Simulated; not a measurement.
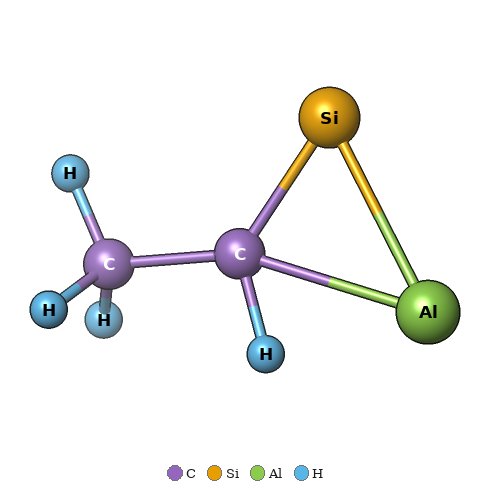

Distant atoms are faded towards the background colour. The species has charge −1 and is a spin singlet. The geometry was computed by an optimisation with PBE0-D4/def2-TZVPD. No frequency run is at hand to confirm it as a minimum.

> List the symmetry elements and name the point group.

It has 1 mirror plane, so the point group is Cs. The group has 2 operations. The geometry is achiral, and symmetry allows a dipole moment.

Run time: the PBE0-D4/def2-TZVPD run behind this (8 atoms in its input) took 30 s of wall time on 2 threads of Arm Neoverse V2. The host was shared with other jobs. The program was a development build.
